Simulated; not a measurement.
## Electronic structure of C₅H₁₅NSi in real space

```tsv
atom	x (Å)	y (Å)	z (Å)
Si	0.1928	1.7871	0.5358
H	-0.3994	1.8403	1.9091
H	1.6842	1.8696	0.7281
C	-0.3729	3.2673	-0.4672
H	-0.1093	4.2077	0.0423
H	-1.4655	3.2529	-0.6077
H	0.1016	3.2845	-1.4619
N	-0.3464	0.3685	-0.3167
C	-0.0178	-1.0358	-0.0356
C	0.0961	-1.2250	1.4795
C	-1.1514	-1.9140	-0.5794
C	1.3101	-1.4264	-0.7062
H	-0.5335	0.5168	-1.3071
H	0.3159	-2.2765	1.7198
H	0.9121	-0.6128	1.9005
H	-0.8420	-0.9398	1.9805
H	-2.1067	-1.6421	-0.1048
H	-0.9542	-2.9823	-0.3952
H	-1.2607	-1.7762	-1.6686
H	2.1342	-0.8013	-0.3262
H	1.2483	-1.2789	-1.7974
H	1.5644	-2.4835	-0.5215
```

Geometry: r2SCAN-D4/def2-SVP.

The calculation used an electronic-structure code, RKS PBE0-D4/def2-TZVP.

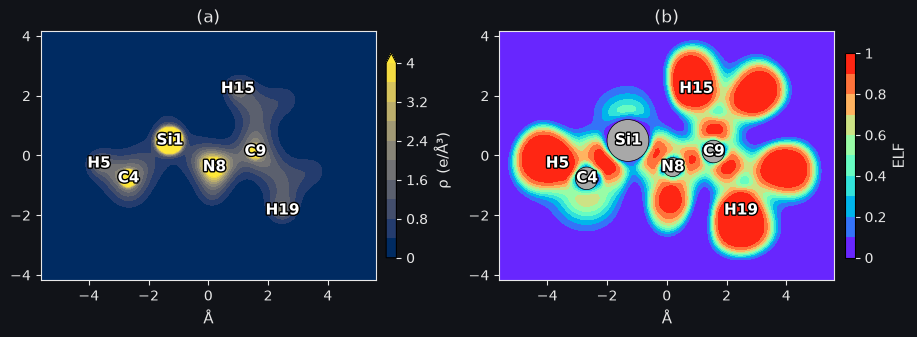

Figure 1. (a) total electron density; (b) electron localisation function on the plane of atoms C4, Si1 and N8. Grey discs cover the atomic cores in the ELF map.

### Interpret the plot.

- The plane passes through Si, C, H and N nuclei.
- C–N (1.47 Å): the density is about 1.9 e/Å³ at the midpoint; the ELF peaks at about 0.90 between the atoms; a covalent bond.
- Si–N (1.74 Å): the density is about 1.1 e/Å³ at the midpoint; the ELF peaks at about 0.90 between the atoms (a polar covalent bond).
- C–Si (1.88 Å): ρ is about 0.96 e/Å³ halfway; the ELF peaks at about 0.95 between the atoms: a shared electron pair.
- C–H (1.10 Å): the density is about 1.9 e/Å³ at the midpoint; the ELF climbs to about 1 towards the hydrogen, as it does in any bond to H (a covalent bond by its length).

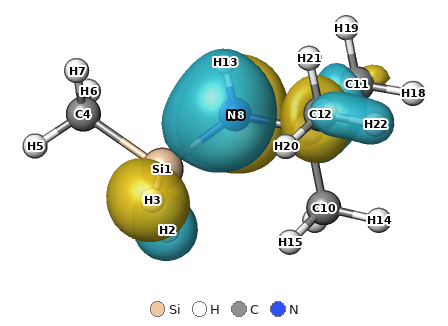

Figure 2. The HOMO at ±0.1 Å⁻³ᐟ² (yellow and cyan are the two phases), seen across its widest extent.

### What is the character of this orbital?

Its weight (Hirshfeld) is mainly on N8 (about 55 %), Si1 (about 10 %), C9 (about 5 %), H3 (about 5 %) and C12 (about 5 %). Its energy is −6.57 eV.

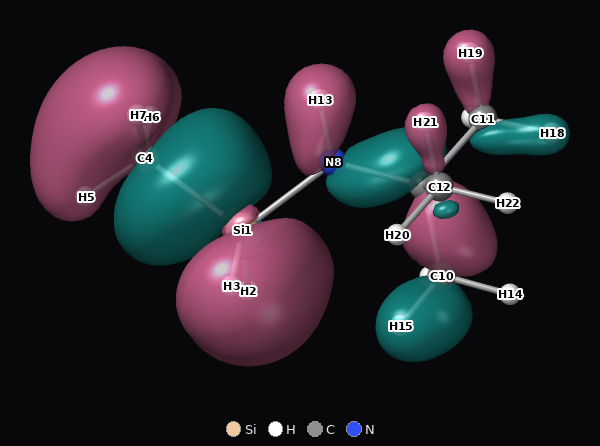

Figure 3. The HOMO−1 at ±0.06 Å⁻³ᐟ² (teal and pink are the two phases), seen across its widest extent.

### Where does this orbital lie, and at what energy?

Its weight (Hirshfeld) is mainly on C4 (about 35 %), Si1 (about 25 %) and H2 (about 10 %). Its energy is −8.83 eV.

Cost: the PBE0-D4/def2-TZVP single point behind this (22 atoms in its input) took 1.9 s on one NVIDIA H100 GPU, with 2 threads of AMD EPYC 7R13. Launch command: `dft run in.yaml --threads 2 --pin off --events-out ev --progress --plain --max-ram 20480MiB --backend cuda --devices 0, --max-vram 18GiB`. The host and GPU were shared with other jobs. The program was a development build.
